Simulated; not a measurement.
# Single-point calculation of C3F6 (charge −1)

System: C3F6, charge −1, multiplicity 2.
Method: CAM-B3LYP/def2-SVP, UKS.

The geometry was optimised with r2SCAN/def2-SVP.

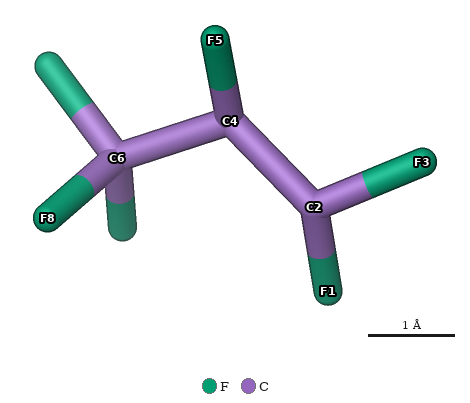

The structure as given in the input (stick view, seen at a tilt; atoms are numbered from 1 in the order of the input). Bond lengths as drawn: C–C 1.45 to 1.46 Å and C–F 1.35 to 1.41 Å.

### Key numbers

- outcome: converged
- total energy: −712.586664 hartree
- basis functions: 126
- ⟨S²⟩: 0.757
- SCF solution under orbital rotations: stable
- hardware: 8 threads of Arm Neoverse V2, 24 GiB of memory available, shared host
- wall time: 1.6 s (CPU time 11 s)
- peak memory: 0.51 GiB

### Input
```yaml
basis:
  gaussian: {orbitals: def2-SVP}
crystal:
  periodic: [false, false, false]
  atoms:
    - {symbol: F, position_ang: [1.995284, 0.035186, 0.652519]}
    - {symbol: C, position_ang: [1.310759, 0.295260, -0.511681]}
    - {symbol: F, position_ang: [2.119112, -0.122831, -1.558201]}
    - {symbol: C, position_ang: [-0.016050, -0.282177, -0.535542]}
    - {symbol: F, position_ang: [-0.700409, 0.066027, -1.716842]}
    - {symbol: C, position_ang: [-0.909203, -0.059550, 0.598167]}
    - {symbol: F, position_ang: [-2.110164, -0.694199, 0.434189]}
    - {symbol: F, position_ang: [-1.300420, 1.256598, 0.866757]}
    - {symbol: F, position_ang: [-0.388919, -0.494313, 1.770624]}
hamiltonian: {xc: {name: CAM-B3LYP}}
magnetization: {spin_polarized: true, initial_magnetization: 1}
total_charge: -1
```

Launch command:
```bash
dft run run.yaml --threads 8 --pin off --max-ram 17400MiB --events-out events.jsonl --progress --plain --runs-dir runs
```

### Log
```
Functional definition: CAM-B3LYP
  name "CAM-B3LYP"
  parameter alpha = 0.19
  parameter beta = 0.46
  parameter omega = 0.33/bohr
  parameter ac = 0.81
  exchange = (1 - alpha - beta)*b88_x + beta*b88_x_sr(omega) + alpha*exact_x + beta*exact_x_lr(omega)
  correlation = (1 - ac)*vwn5_c + ac*lyp_c
1216 factors; integrals over basis functions are off by at most 9.8e-4 eV
252 factors; integrals over basis functions are off by at most 2.3e-6 eV
mean field evaluation 1: about -19387.2327 eV, gradient 2.9e1 eV
mean field evaluation 2: about -19387.4398 eV, gradient 3.0e1 eV
mean field evaluation 4: about -19390.1981 eV, gradient 1.4e0 eV
mean field evaluation 8: about -19390.4706 eV, gradient 1.4e-1 eV
mean field evaluation 16: about -19390.4709 eV, gradient 7.4e-4 eV
mean field -19390.47086049 eV, -712.5866607897 hartree, gradient 6.0e-5 eV, S^2 0.756857; 0 other end points of the search recorded, 0 dependent functions left out
reference -19390.47093527 eV, -712.5866635380 hartree; 37, 36 occupied and 89, 90 virtual orbitals, 1216 factors
Total energy: -19390.47093527 eV, -712.5866635380 hartree
```
